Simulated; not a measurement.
# Simulated STM of Au(110)-(3x1)-Ge surface alloy

Wanted: filled- and empty-state images of Au(110)-(3x1)-Ge surface alloy.

Main program and level: unnamed code; plane-wave DFT, PBE-D3(BJ), built-in PAW, in the first sound run; inputs show where later runs differ.

**1. Starting point**

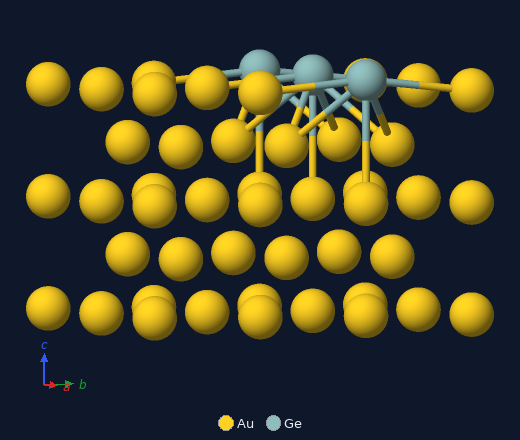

Start, viewed from the side, with the c axis up; gold yellow, germanium teal. 2×1×1 cells are drawn. Bonds to atoms that aren't drawn are left out. Some periodic images of atoms are drawn too.

The cell holds 15 atoms: 14 Au and 1 Ge. Its edges and angles: a = 4.080 Å, b = 8.655 Å, c = 23.070 Å, α = 90.0°, β = 90.0°, γ = 90.0°. Vacuum lies along c.

**2. Relaxation**

The structure is relaxed first, because levels and dipoles at a surface follow the positions of the outer atoms.

input.yaml

```yaml
crystal:
  lattice:
    - [4.08, 0.0, 0.0]
    - [0.0, 8.6549870017, 0.0]
    - [0.0, 0.0, 23.0699913345]
  atoms:
    - { symbol: Au, position: [0.0, 0.0, 0.3684440049] }
    - { symbol: Au, position: [0.0, 0.33333333, 0.3684440049] }
    - { symbol: Au, position: [0.0, 0.66666667, 0.3684440049] }
    - { symbol: Au, position: [0.5, 0.16666667, 0.4309710259] }
    - { symbol: Au, position: [0.5, 0.5, 0.4309710259] }
    - { symbol: Au, position: [0.5, 0.83333333, 0.4309710259] }
    - { symbol: Au, position: [0.0, 0.0, 0.493498047] }
    - { symbol: Au, position: [0.0, 0.33333333, 0.493498047] }
    - { symbol: Au, position: [0.0, 0.66666667, 0.493498047] }
    - { symbol: Au, position: [0.5, 0.16666667, 0.556025068] }
    - { symbol: Au, position: [0.5, 0.5, 0.556025068] }
    - { symbol: Au, position: [0.5, 0.83333333, 0.556025068] }
    - { symbol: Au, position: [0.0, 0.0, 0.6185520891] }
    - { symbol: Au, position: [0.0, 0.33333333, 0.6185520891] }
    - { symbol: Ge, position: [0.0, 0.66666667, 0.6315559951] }
kpoints:
  mp_grid: { grid: [7, 4, 1] }
hamiltonian:
  xc: pbe
  dispersion: d3bj
scf:
  occupations: { method: fermi_dirac, width: 0.1 }
  convergence: { dr2_threshold: 1.0e-08 }
efield:
  axis: 3
  dipole_correction: true
  ramp_position: 0.97
  ramp_width: 0.06
relax:
  f_tol: 0.015
  max_steps: 90
  constraints: [{ sites: [0, 1, 2, 3, 4, 5] }]
output:
  write_potential: true
  write_density: true
  volumetric_format: npy
```

Run with:

```
dft run input.yaml --threads 8 --pin off --max-ram 12288MiB --backend cpu --events-out ev --progress --plain --runs-dir out
```

Numbers of over 12 decimals in the logs are rounded to 6 here.

Log:

```text
Engine: dft, aarch64-unknown-linux-gnu
Pseudopotentials: kind: paw
Pseudopotential: Au, paw, valence charge 19, recommended cutoff 420 eV (normal), Au.paw
Pseudopotential: Ge, paw, valence charge 14, recommended cutoff 420 eV (normal), Ge.paw
Functional definition: PBE
  parameter kappa = 0.804
  parameter beta = 0.066725
  exchange = pbe_x(kappa = kappa, mu = beta*pi^2/3)
  correlation = pbe_c(beta = beta)
Crystal: 15 atoms, lattice volume = 814.656 Å³
Basis set: ecut = 420 eV, 15869 PW (Γ), exchange–correlation on 60×120×320 points (8 copies of the dense FFT grid, shifted against one another)
Bands: 168, of which v1, the nominal top of the filled ones, is band 140 counted from 1 (139 counted from 0)
Symmetry: 4 space group operations
Space group: Pmm2 (ITA 25), of the structure as read, at distance tolerance 9.3e-5 Å
k-points: 12 of 28
Non-local potential: Au, projectors of the file, l = 0: 3, l = 1: 2, l = 2: 2, l = 3: 1
Non-local potential: Ge, projectors of the file, l = 0: 2, l = 1: 2, l = 2: 3, l = 3: 1
PAW form: soft (Blöchl's): semilocal exchange-correlation on the pseudo side does not see the compensation charge
PAW one-centre angular grid: Au, 590 points (default); XC on 64 Gauss nodes
PAW one-centre angular grid: Ge, 590 points (default); XC on 64 Gauss nodes
Initial density: superposition of atomic densities (neutral atoms: chi_scale 0, normalization atom), corrected by the library's trained network
Initial wavefunctions: pseudopotential atomic-orbital guess
Functional: x = pbe(κ = 0.804, μ = 0.219515), c = pbe(β = 0.066725)
SCF iter   1: F=—  HF=-188387.980879 eV  |F-HF|=—  |Δ(HF+E_count)|=         —  Δρ=2.07e-3  dr2=2.21e-1  ethr=1.77e-3  p=0.059 e·Å  D=1.30e-2 V/Å  ΔV_dip=-0.30 eV  dr2_dipole=3.11e-4  V_vac-E_F(+/−)=4.41/4.71 eV  ⟨swp⟩=6.8  Hψ=8116  notcnv=0  defer=108
efield: sawtooth ramp at fractional position 0.9700 (set: `efield.ramp_position`, or a place that a band, a saddle search or an elastic batch's reference lends), width 0.0600; the density the first Hamiltonian is built on has a dipole p = 0.059 e·Å; the dipole correction subtracts the counter field D = 1.30e-2 V/Å, which shifts the + side's vacuum level by -0.30 eV against the − side's; the planar-averaged density in the ramp window peaks in size at 1.1e-5 e/Å³
preconditioner: auto → LDOS  [metal: Δε(μ)=0.080 eV  Ē_g=9.493 eV  σ=0.100 eV  W_gap=0.20  n_scr=180 (ndim 8)  ℏωp=16.9 eV  f_vac=0.616  D(μ)=5.10/eV (n_scr^D=16)  β→1.0]
SCF iter   2: F=—  HF=-188388.024821 eV  |F-HF|=—  |Δ(HF+E_count)|=   4.39e-2  Δρ=1.95e-3  dr2=1.03e-1  ethr=7.88e-5  p=0.086 e·Å  D=1.91e-2 V/Å  ΔV_dip=-0.44 eV  dr2_dipole=4.09e-5  V_vac-E_F(+/−)=4.63/5.07 eV  ⟨swp⟩=3.1  Hψ=5087  notcnv=0  defer=176
SCF iter   3: F=—  HF=-188388.005800 eV  |F-HF|=—  |Δ(HF+E_count)|=   1.90e-2  Δρ=3.30e-4  dr2=7.17e-4  ethr=3.68e-5  p=0.080 e·Å  D=1.78e-2 V/Å  ΔV_dip=-0.41 eV  dr2_dipole=9.97e-8  V_vac-E_F(+/−)=4.58/4.99 eV  ⟨swp⟩=2.1  Hψ=2759  notcnv=0  defer=176
SCF iter   4: F=—  HF=-188388.005854 eV  |F-HF|=—  |Δ(HF+E_count)|=   5.42e-5  Δρ=1.23e-4  dr2=1.51e-4  ethr=2.56e-7  p=0.082 e·Å  D=1.83e-2 V/Å  ΔV_dip=-0.42 eV  dr2_dipole=3.70e-8  V_vac-E_F(+/−)=4.59/5.01 eV  ⟨swp⟩=3.8  Hψ=4585  notcnv=0  defer=176
SCF iter   5: F=—  HF=-188388.005855 eV  |F-HF|=—  |Δ(HF+E_count)|=   1.45e-6  Δρ=3.97e-5  dr2=2.07e-5  ethr=5.41e-8  p=0.083 e·Å  D=1.84e-2 V/Å  ΔV_dip=-0.43 eV  dr2_dipole=9.59e-8  V_vac-E_F(+/−)=4.59/5.01 eV  ⟨swp⟩=2.6  Hψ=2891  notcnv=0  defer=176
SCF iter   6: F=—  HF=-188388.006052 eV  |F-HF|=—  |Δ(HF+E_count)|=   1.96e-4  Δρ=1.18e-5  dr2=1.62e-6  ethr=7.39e-9  p=0.083 e·Å  D=1.85e-2 V/Å  ΔV_dip=-0.43 eV  dr2_dipole=1.42e-9  V_vac-E_F(+/−)=4.59/5.02 eV  ⟨swp⟩=2.2  Hψ=3049  notcnv=0  defer=175
SCF iter   7: F=—  HF=-188388.006052 eV  |F-HF|=—  |Δ(HF+E_count)|=   9.20e-7  Δρ=4.42e-6  dr2=2.37e-7  ethr=5.77e-10  p=0.084 e·Å  D=1.86e-2 V/Å  ΔV_dip=-0.43 eV  dr2_dipole=5.31e-9  V_vac-E_F(+/−)=4.59/5.02 eV  ⟨swp⟩=3.6  Hψ=3915  notcnv=0  defer=175
SCF iter   8: F=—  HF=-188388.006053 eV  |F-HF|=—  |Δ(HF+E_count)|=   2.60e-7  Δρ=1.26e-6  dr2=1.55e-8  ethr=8.46e-11  p=0.084 e·Å  D=1.86e-2 V/Å  ΔV_dip=-0.43 eV  dr2_dipole=9.47e-11  V_vac-E_F(+/−)=4.59/5.02 eV  ⟨swp⟩=2.0  Hψ=2806  notcnv=0  defer=175
SCF iter   9: F=-188388.006053 eV  HF=-188388.006053 eV  |F-HF|=1.96e-8  |Δ(HF+E_count)|=   5.77e-8  Δρ=4.62e-7  dr2=1.63e-9  ethr=3.57e-12  p=0.084 e·Å  D=1.86e-2 V/Å  ΔV_dip=-0.43 eV  dr2_dipole=2.33e-11  V_vac-E_F(+/−)=4.59/5.02 eV  ⟨swp⟩=9.7  Hψ=13288  notcnv=0
WARN: dispersion: an atom stands within reach of a switch of its C6 between two reference coordination numbers of its element: through that C6 alone, e_disp changes by 0.025 eV or more while the distances to its neighbours run over a stretch of 0.05 Å that contains this geometry (sites counted from 0 in the run's list of atoms or, in a supercell that it derives, in that cell's: here a list of 15) — site 14 (Ge): coordination number 3.020 (about 2.59 to 3.45 with every neighbour 0.05 Å farther or nearer), switch near 3.408 between the references 2.919 (weight 0.94) and 3.897 (weight 0.05), e_disp changing by some 0.04 eV. [rest of the remark cut]
SCF 1 converged in 9 iterations: F = -188388.006053 eV  dr2 = 1.63e-9
  greatest PAW one-centre occupation: 1.000 electrons in one spin orbital (limit 2), on the Au atom at site 11 (counted from 0), in its partial waves of l = 0
relax step   1: F+E_penalty+E_count = -188388.00605277 eV  Δ(F+E_penalty+E_count) = +0.000e0 eV  max|allowed force component| = 8.885e-1 eV/Å  Δτ_max = 0.0000 Å  (9 SCF iters, accepted)
Initial density: handed on by an earlier stage of this run
Initial wavefunctions: those handed on with the density
iter 1 solved again at ethr=8.17e-5 eV; its pass at ethr=3.10e-3 eV (dr2=2.29e-1 eV) is discarded
SCF iter   1: F=—  HF=-188388.350942 eV  |F-HF|=—  |Δ(HF+E_count)|=         —  Δρ=4.85e-3  dr2=2.14e-1  ethr=8.17e-5  p=0.084 e·Å  D=1.86e-2 V/Å  ΔV_dip=-0.43 eV  dr2_dipole=5.51e-3  V_vac-E_F(+/−)=4.60/5.03 eV  ⟨swp⟩=2.0  Hψ=7930  notcnv=0  defer=169
efield: sawtooth ramp at fractional position 0.9700 (set: `efield.ramp_position`, or a place that a band, a saddle search or an elastic batch's reference lends), width 0.0600; the density the first Hamiltonian is built on has a dipole p = 0.084 e·Å; the dipole correction subtracts the counter field D = 1.86e-2 V/Å, which shifts the + side's vacuum level by -0.43 eV against the − side's; the planar-averaged density in the ramp window peaks in size at 1.1e-5 e/Å³
[...]
SCF iter   8: F=-188388.349617 eV  HF=-188388.349617 eV  |F-HF|=4.40e-8  |Δ(HF+E_count)|=   1.27e-7  Δρ=1.04e-6  dr2=9.43e-9  ethr=3.57e-12  p=0.052 e·Å  D=1.14e-2 V/Å  ΔV_dip=-0.26 eV  dr2_dipole=2.85e-14  V_vac-E_F(+/−)=4.69/4.95 eV  ⟨swp⟩=8.4  Hψ=14446  notcnv=0
SCF 3 converged in 8 iterations: F = -188388.349617 eV  dr2 = 9.43e-9
relax step   3: F+E_penalty+E_count = -188388.34961676 eV  Δ(F+E_penalty+E_count) = -4.563e-2 eV  max|allowed force component| = 1.604e-1 eV/Å  Δτ_max = 0.1946 Å  (8 SCF iters, accepted)
[...]
relax step   4: F+E_penalty+E_count = -188388.35698404 eV  Δ(F+E_penalty+E_count) = -7.367e-3 eV  max|allowed force component| = 2.569e-2 eV/Å  Δτ_max = 0.0206 Å  (7 SCF iters, accepted)
SCF iter   1: F=—  HF=-188388.357273 eV  |F-HF|=—  |Δ(HF+E_count)|=         —  Δρ=2.11e-4  dr2=4.20e-4  ethr=1.55e-6  p=0.050 e·Å  D=1.10e-2 V/Å  ΔV_dip=-0.25 eV  dr2_dipole=4.37e-5  V_vac-E_F(+/−)=4.69/4.94 eV  ⟨swp⟩=3.2  Hψ=4193  notcnv=0  defer=171
efield: sawtooth ramp at fractional position 0.9700 (set: `efield.ramp_position`, or a place that a band, a saddle search or an elastic batch's reference lends), width 0.0600; the density the first Hamiltonian is built on has a dipole p = 0.050 e·Å; the dipole correction subtracts the counter field D = 1.10e-2 V/Å, which shifts the + side's vacuum level by -0.25 eV against the − side's; the planar-averaged density in the ramp window peaks in size at 1.1e-5 e/Å³
preconditioner: auto → LDOS  [metal: Δε(μ)=0.031 eV  Ē_g=9.610 eV  σ=0.100 eV  W_gap=0.08  n_scr=180 (ndim 8)  ℏωp=16.9 eV  f_vac=0.620  D(μ)=4.68/eV (n_scr^D=16)  β→1.0]
SCF iter   2: F=—  HF=-188388.357259 eV  |F-HF|=—  |Δ(HF+E_count)|=   1.42e-5  Δρ=1.31e-4  dr2=4.28e-4  ethr=1.50e-7  p=0.049 e·Å  D=1.08e-2 V/Å  ΔV_dip=-0.25 eV  dr2_dipole=4.53e-5  V_vac-E_F(+/−)=4.69/4.94 eV  ⟨swp⟩=2.6  Hψ=4085  notcnv=0  defer=171
SCF iter   3: F=—  HF=-188388.357180 eV  |F-HF|=—  |Δ(HF+E_count)|=   7.97e-5  Δρ=3.56e-5  dr2=1.58e-5  ethr=1.50e-7  p=0.049 e·Å  D=1.09e-2 V/Å  ΔV_dip=-0.25 eV  dr2_dipole=2.30e-9  V_vac-E_F(+/−)=4.69/4.94 eV  ⟨swp⟩=2.0  Hψ=3066  notcnv=0  defer=171
SCF iter   4: F=—  HF=-188388.357335 eV  |F-HF|=—  |Δ(HF+E_count)|=   1.56e-4  Δρ=1.15e-5  dr2=1.58e-6  ethr=5.65e-9  p=0.049 e·Å  D=1.09e-2 V/Å  ΔV_dip=-0.25 eV  dr2_dipole=1.71e-8  V_vac-E_F(+/−)=4.69/4.94 eV  ⟨swp⟩=3.0  Hψ=3680  notcnv=0  defer=171
SCF iter   5: F=—  HF=-188388.357335 eV  |F-HF|=—  |Δ(HF+E_count)|=   2.40e-7  Δρ=2.39e-6  dr2=6.08e-8  ethr=5.63e-10  p=0.049 e·Å  D=1.09e-2 V/Å  ΔV_dip=-0.25 eV  dr2_dipole=2.33e-12  V_vac-E_F(+/−)=4.69/4.94 eV  ⟨swp⟩=2.3  Hψ=3034  notcnv=0  defer=171
SCF iter   6: F=-188388.357335 eV  HF=-188388.357335 eV  |F-HF|=1.48e-8  |Δ(HF+E_count)|=   6.58e-9  Δρ=7.06e-7  dr2=5.74e-9  ethr=3.57e-12  p=0.049 e·Å  D=1.09e-2 V/Å  ΔV_dip=-0.25 eV  dr2_dipole=2.86e-11  V_vac-E_F(+/−)=4.69/4.94 eV  ⟨swp⟩=10.2  Hψ=14014  notcnv=0
SCF 5 converged in 6 iterations: F = -188388.357335 eV  dr2 = 5.74e-9
relax step   5: F+E_penalty+E_count = -188388.35733522 eV  Δ(F+E_penalty+E_count) = -3.512e-4 eV  max|allowed force component| = 4.911e-3 eV/Å  Δτ_max = 0.0102 Å  (6 SCF iters, accepted)
NSCF: frozen V_eff on 12 k-points
the band table was solved once a step of the walk had ended and its energy, with any forces and stress, was formed, with the checks that follow a solve (10231 applications of the Hamiltonian). They found nothing against the state; the energy, forces and stress were not computed again (output.eigenvalues in the input reference)
WARN: The output density's exchange-correlation potential varies sharply where the density is thin. Do not read a vacuum level from v_tot or v_xc, or from such a field of the output density. On a cell that repeats whose density bears no net charge and no dipole along the vacuum's axis use v_es (v_loc + v_h of the components); under efield.dipole_correction with no amplitude use v_es + v_field, which holds any externa [...]
SCF converged after 6 iterations
Free energy (F): -188388.357335 eV
Harris-Foulkes:  -188388.357335 eV  (|F-HF|=1.48e-8)
Internal energy: -188388.198738 eV  (E = F + TS)
E sigma→0 (E₀):  -188388.278037 eV
Entropy (-TS):   -0.158597 eV (-10.573 meV/atom)
Fermi energy:    2.965808 eV
Dipole field:    D = 0.010911 V/Å  (p = 0.049121 e·Å, saw-weighted, corrected)
Work function:   Φ+ = 4.6916 eV   Φ− = 4.9433 eV
Levels:          The Fermi level and band energies are counted from a zero that moves with the ramp; work functions are not
--- Per-component energies (eV) ---
  E_band       = -7728.873183
  E_kinetic    = 8571.857123
  E_local      = -392804.597041  (includes V_loc(G=0)·N_el)
  E_nonlocal   = 1456.420016
  E_hartree    = 192163.256984
  E_xc         = -3259.000956
  E_vxc        = -3905.151870  (∫ρ·V_xc dr)
  E_paw        = -137913.402000  (= ΣΔE_a)
  E_vpaw       = -5374.390666  (= ΣTr[D̂ρ^β])
  E_aug_tail   = 0.020620  (compensation charges beyond the density's cutoff)
  E_efield     = 0.000268  (sawtooth field / dipole correction)
  E_vefield    = 0.474802  (∫n·V_field dr)
  E_ewald      = 143403.768305
  E_disp       = -6.522058  (pairwise vdW)
  E_smearing   = -0.158597  (= −TS)
  E_closure    = 0.000000  (closes the sum)
  Σ components = -188388.357335   (vs F -188388.357335, Δ=0.00e0)
--- Forces (eV/Å), atoms counted from 1 ---
  atom   1  Au     0.00000000     0.04889536     0.18078227
  atom   2  Au     0.00000000    -0.04889536     0.18078227
  atom   3  Au     0.00000000     0.00000000     0.43251243
  atom   4  Au     0.00000000     0.00000000    -0.23102097
  atom   5  Au     0.00000000    -0.00245560    -0.28716278
  atom   6  Au     0.00000000     0.00245560    -0.28716278
  atom   7  Au     0.00000000    -0.00176313     0.00181258
  atom   8  Au     0.00000000     0.00176313     0.00181258
  atom   9  Au     0.00000000     0.00000000     0.00098045
  atom  10  Au     0.00000000     0.00000000    -0.00423045
  atom  11  Au     0.00000000     0.00238526     0.00491066
  atom  12  Au     0.00000000    -0.00238526     0.00491066
  atom  13  Au     0.00000000     0.00319073     0.00046252
  atom  14  Au     0.00000000    -0.00319073     0.00046252
  atom  15  Ge     0.00000000     0.00000000     0.00018204
  max |Σ_I F_I| component: 3.40e-5 eV/Å
--- Band table (eV; the first three rows and the last of 12) ---
  k-point 0: bands = [... 136 lower, 1.2756, 1.3494, 2.1043, 2.5148, 3.0732, 4.3614, 4.6553, 4.9492, ... 24 higher]
  k-point 1: bands = [... 136 lower, 1.3408, 1.8891, 1.9066, 2.8517, 3.4395, 3.7816, 4.2830, 4.6301, ... 24 higher]
  k-point 2: bands = [... 136 lower, 1.7640, 2.0556, 2.6485, 3.0562, 3.2663, 3.3736, 4.0073, 4.4031, ... 24 higher]
  k-point 11: bands = [... 136 lower, 1.6687, 2.3981, 2.6211, 2.6731, 2.8495, 3.3516, 3.5095, 4.2161, ... 24 higher]
--- Relaxed structure (5 steps of the walk, 5 accepted, 0 SCFs on fresh bases) ---
  F+E_penalty+E_count = -188388.35733522 eV   max|allowed force component| = 4.911e-3 eV/Å
  atoms:
    - { symbol: Au, position: [0.0, 1.6666666713405221e-9, 0.3684440049] }
    - { symbol: Au, position: [0.0, 0.333333, 0.3684440049] }
    - { symbol: Au, position: [0.0, 0.666667, 0.3684440049] }
    - { symbol: Au, position: [0.5, 0.166667, 0.4309710259] }
    - { symbol: Au, position: [0.5, 0.500000, 0.4309710259] }
    - { symbol: Au, position: [0.5, 0.833333, 0.4309710259] }
    - { symbol: Au, position: [0.0, -0.00124867, 0.494678] }
    - { symbol: Au, position: [0, 0.334582, 0.494678] }
    - { symbol: Au, position: [0.0, 0.666667, 0.496898] }
    - { symbol: Au, position: [0.5, 0.166667, 0.561117] }
    - { symbol: Au, position: [0.5, 0.501486, 0.564748] }
    - { symbol: Au, position: [0.5, 0.831847, 0.564748] }
    - { symbol: Au, position: [0, 0.00140653, 0.619810] }
    - { symbol: Au, position: [0, 0.331927, 0.619810] }
    - { symbol: Ge, position: [0.0, 0.666667, 0.616855] }
```

The job ended after 2.2 min (8 threads of Arm Neoverse V1, shared host; peak memory 5.1 GiB).

Relaxation path:

| step | energy less that of the first step (eV) | largest force component (eV/Å) |
| --- | --- | --- |
| 1 | 0.0000 | 0.8885 |
| 2 | -0.2979 | 0.3994 |
| 3 | -0.3436 | 0.1604 |
| 4 | -0.3509 | 0.0257 |
| 5 | -0.3513 | 0.0049 |

The run keeps the 4 symmetry operations that it works with, so distortions that break them were not tested.

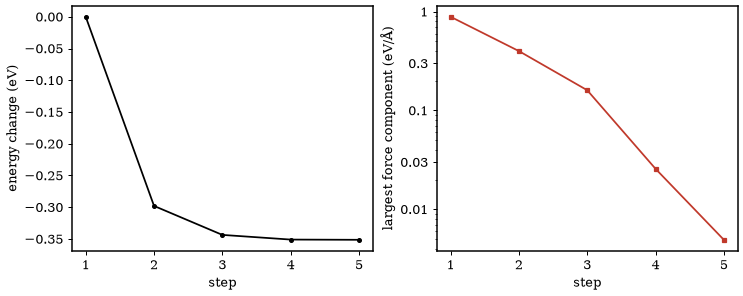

Energy and largest force along the relaxation.

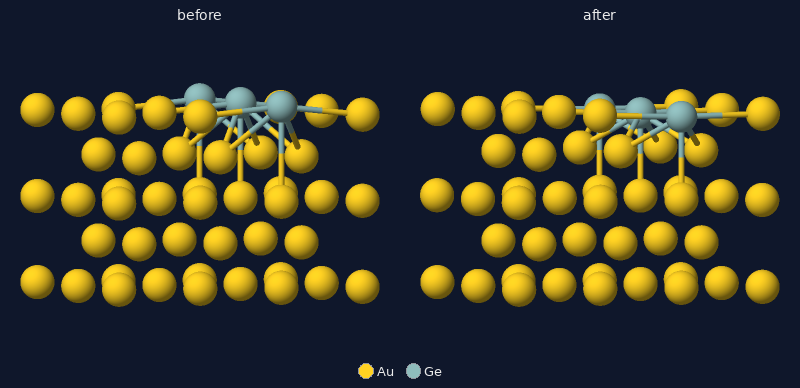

The structure before and after the relaxation, drawn at the same scale. Bonds to atoms that aren't drawn are left out.

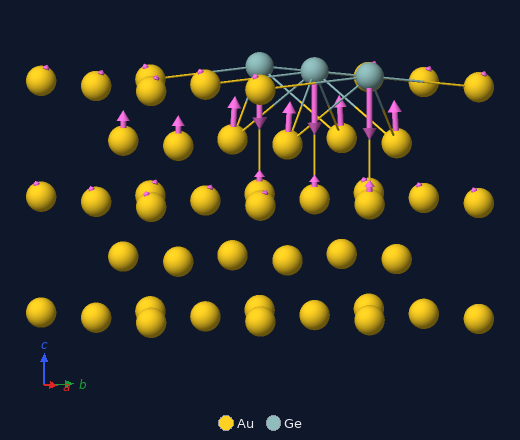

Displacements in the relaxation, exaggerated; the longest in the cell stands for 0.34 Å. Bonds to atoms that aren't drawn are left out. 2×1×1 cells are drawn. Some periodic images of atoms are drawn too.

The atoms that moved most (Å):

| atom | dx | dy | dz | length |
| --- | --- | --- | --- | --- |
| Ge15 | 0.000 | 0.000 | -0.339 | 0.339 |
| Au11 | 0.000 | 0.013 | 0.201 | 0.202 |
| Au12 | 0.000 | -0.013 | 0.201 | 0.202 |
| Au10 | 0.000 | 0.000 | 0.117 | 0.117 |
| Au9 | 0.000 | 0.000 | 0.078 | 0.078 |
| Au13 | 0.000 | 0.012 | 0.029 | 0.031 |
| Au14 | 0.000 | -0.012 | 0.029 | 0.031 |
| Au8 | 0.000 | 0.011 | 0.027 | 0.029 |

Final coordinates:

```cif
data_structure
_symmetry_space_group_name_H-M 'P 1'
_symmetry_Int_Tables_number 1
_cell_length_a 4.0800
_cell_length_b 8.6550
_cell_length_c 23.0700
_cell_angle_alpha 90.000
_cell_angle_beta 90.000
_cell_angle_gamma 90.000
_cell_volume 814.66
loop_
_atom_site_label
_atom_site_type_symbol
_atom_site_fract_x
_atom_site_fract_y
_atom_site_fract_z
_atom_site_occupancy
Au1 Au 0.00000 0.00000 0.36844 1
Au2 Au 0.00000 0.33333 0.36844 1
Au3 Au 0.00000 0.66667 0.36844 1
Au4 Au 0.50000 0.16667 0.43097 1
Au5 Au 0.50000 0.50000 0.43097 1
Au6 Au 0.50000 0.83333 0.43097 1
Au7 Au 0.00000 0.99875 0.49468 1
Au8 Au 0.00000 0.33458 0.49468 1
Au9 Au 0.00000 0.66667 0.49690 1
Au10 Au 0.50000 0.16667 0.56112 1
Au11 Au 0.50000 0.50149 0.56475 1
Au12 Au 0.50000 0.83185 0.56475 1
Au13 Au 0.00000 0.00141 0.61981 1
Au14 Au 0.00000 0.33193 0.61981 1
Ge15 Ge 0.00000 0.66667 0.61685 1
```

Numbers from this step:

```
energy at zero smearing        : -188388.2780 eV
work function, upper face      : 4.692 eV
work function, lower face      : 4.943 eV
dipole along the normal        : 0.04912 e·Å
step between the vacuum levels : -0.2517 eV
```

The relaxation took 5 steps and lowered the energy by 0.35 eV; the largest force on the free atoms ends at 0.0049 eV/Å.

The work function of the upper face is 4.69 eV.

(Part 1 of 3 ends here.)

[Logs are printed without paths, hosts, clocks, repeated set-up lines and the standing remarks that a program may print on its own settings, such as how far it seeks lower states.]

[Hosts, paths, dates, database ids (printed as entryN), source tags and the programs' standing remarks are cut or masked in the printed files.]
